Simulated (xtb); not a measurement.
# GFN1-xTB run of C2HF3O2 (trifluoroacetic acid)

Aim: the electronic atomisation energy of C2HF3O2 (trifluoroacetic acid) at GFN1-xTB, from 5 runs. 

The calculation is run with xtb 6.7.1 later snapshot.

10 further runs of the same task are left out: 10 set aside as unsound or not needed.

**1. The structure to begin with**

C2HF3O2: 8 atoms, total charge 0, spin state singlet. As SMILES, `O=C(O)C(F)(F)F`. The shape is that of a GFN2-xTB optimisation. This is one conformer, not always the lowest.

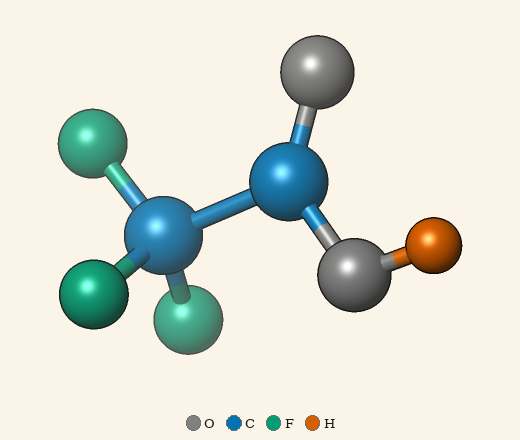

Viewed from a chosen angle; oxygen grey, carbon blue, fluorine teal, hydrogen orange.

**2. Energy and gradient at GFN1-xTB**

coord reads:

```
$coord angs
     1.7223200    -0.3186200     0.2096000  O
     0.5325800    -0.3569300     0.2146400  C
    -0.2286500    -1.2937000     0.7406100  O
    -0.3680100     0.7413800    -0.4309800  C
     0.3614700     1.7256300    -0.9472900  F
    -1.1967500     1.2754900     0.4713800  F
    -1.1178300     0.2291300    -1.4123100  F
     0.2948700    -2.0023900     1.1543400  H
$end
```

The run is started by

```console
xtb coord --grad --json --gfn 1 | tee run.log
```

The program printed:

```text
* xtb version 6.7.1
[...]
          :  # basis functions                  30          :
[...]
          :  # electrons                        42          :
[...]
          :  Hamiltonian                  GFN1-xTB          :
[...]
          :  net charge                          0          :
          :  unpaired electrons                  0          :
[...]
   *** convergence criteria satisfied after 9 iterations ***
[...]
         ::                     SUMMARY                     ::
         :::::::::::::::::::::::::::::::::::::::::::::::::::::
         :: total energy             -29.596405871405 Eh    ::
         :: gradient norm              0.012476742488 Eh/a0 ::
         :: HOMO-LUMO gap              5.245131019046 eV    ::
         ::.................................................::
         :: SCC energy               -29.711562179464 Eh    ::
         :: -> electrostatic           0.141017951708 Eh    ::
         :: repulsion energy           0.117145869791 Eh    ::
         :: dispersion energy         -0.001989561731 Eh    ::
         :: halogen bond corr.         0.000000000000 Eh    ::
         :: add. restraining           0.000000000000 Eh    ::
         :: total charge               0.000000000000 e     ::
         :::::::::::::::::::::::::::::::::::::::::::::::::::::
[...]
        21        2.0000           -0.5141452             -13.9906 (HOMO)
        22                         -0.3213902              -8.7455 (LUMO)
[...]
          | TOTAL ENERGY              -29.596405871405 Eh   |
          | GRADIENT NORM               0.012476742488 Eh/α |
          | HOMO-LUMO GAP               5.245131019046 eV   |
           -------------------------------------------------
[...]
```

Standard error:

```text
normal termination of xtb
```

It took 0.017 s on 1 thread of Arm Neoverse V2, shared host.

**3. The C atom: a single-point energy at GFN1-xTB**

start.xyz reads:

```xyz
1

C      0.00000000     0.00000000     0.00000000
```

Run the same way, it converges to -1.73932 Eh (log not shown).

**4. The F atom: a single-point energy at GFN1-xTB**

in.coord reads:

```
$coord angs
     0.0000000     0.0000000     0.0000000  F
$end
```

Run the same way, it converges to -4.99694 Eh (log not shown).

**5. The H atom: a single-point energy at GFN1-xTB**

detailed.inp reads:

```
$chrg 0
$spin 1
$end
```

geom.xyz reads:

```xyz
1

H      0.00000     0.00000     0.00000
```

Run the same way, it converges to -0.40143 Eh (log not shown).

**6. The O atom: a single-point energy at GFN1-xTB**

.CHRG reads:

```
0
```

.UHF reads:

```
2
```

coord reads:

```
$coord angs
     0.0000000     0.0000000     0.0000000  O
$end
```

The run is started by

```console
xtb coord --sp --gfn 1 --json > coord.out
```

The program printed:

```text
* xtb version 6.7.1
[...]
          :  # basis functions                   4          :
[...]
          :  # electrons                         6          :
[...]
          :  Hamiltonian                  GFN1-xTB          :
[...]
          :  net charge                          0          :
          :  unpaired electrons                  2          :
[...]
   *** convergence criteria satisfied after 3 iterations ***
[...]
         ::                     SUMMARY                     ::
         :::::::::::::::::::::::::::::::::::::::::::::::::::::
         :: total energy              -4.350838196078 Eh    ::
         :: gradient norm              0.000000000000 Eh/a0 ::
         :: HOMO-LUMO gap              0.000000000000 eV    ::
         ::.................................................::
         :: SCC energy                -4.350838196078 Eh    ::
         :: -> electrostatic           0.000000000000 Eh    ::
         :: repulsion energy           0.000000000000 Eh    ::
         :: dispersion energy          0.000000000000 Eh    ::
         :: halogen bond corr.         0.000000000000 Eh    ::
         :: add. restraining           0.000000000000 Eh    ::
         :: total charge              -0.000000000000 e     ::
         :::::::::::::::::::::::::::::::::::::::::::::::::::::
[...]
         4        1.3333           -0.6573188             -17.8866 (HOMO)
      -------------------------------------------------------------
[...]
          | TOTAL ENERGY               -4.350838196078 Eh   |
          | GRADIENT NORM               0.000000000000 Eh/α |
          | HOMO-LUMO GAP              17.886554000000 eV   |
           -------------------------------------------------
[...]
```

Standard error:

```text
normal termination of xtb
```

Wall time 0.013 s (1 thread of Arm Neoverse V2, shared host).

**7. Summary of results**

Level: GFN1-xTB.

| quantity | value |
| --- | --- |
| molecule: total energy | -29.59641 Eh |
| molecule: dipole moment | 3.32 D |
| molecule: HOMO energy | -13.99 eV |
| molecule: LUMO energy | -8.75 eV |
| molecule: HOMO–LUMO gap | 5.25 eV |
| molecule: dispersion energy | -5.22 kJ/mol |
| molecule: largest force on an atom | 0.514 eV/Å |
| C atom: total energy | -1.73932 Eh |
| C atom: dipole moment | 0.00 D |
| C atom: HOMO energy (partly filled) | -10.05 eV |
| C atom: LUMO energy | -10.05 eV |
| F atom: total energy | -4.99694 Eh |
| F atom: dipole moment | 0.00 D |
| F atom: HOMO energy (partly filled) | -17.27 eV |
| H atom: total energy | -0.40143 Eh |
| H atom: dipole moment | 0.00 D |
| H atom: HOMO energy (partly filled) | -10.92 eV |
| O atom: total energy | -4.35084 Eh |
| O atom: dipole moment | 0.00 D |
| O atom: HOMO energy (partly filled) | -17.89 eV |
| electronic atomisation energy | 55.071 eV |

**Reading.** The method runs without spin polarisation, so open shells lack the exchange term that lowers high spin: such energies come out too high. The largest force (molecule) is 0.51 eV/Å: the shape isn't a stationary point for this species at this level. Taking the molecule apart into free atoms costs 55.07 eV (5314 kJ/mol), before zero-point energy and without spin-orbit coupling. Tight-binding and semi-empirical models aren't fitted to free atoms, so this value can be far from the true one.
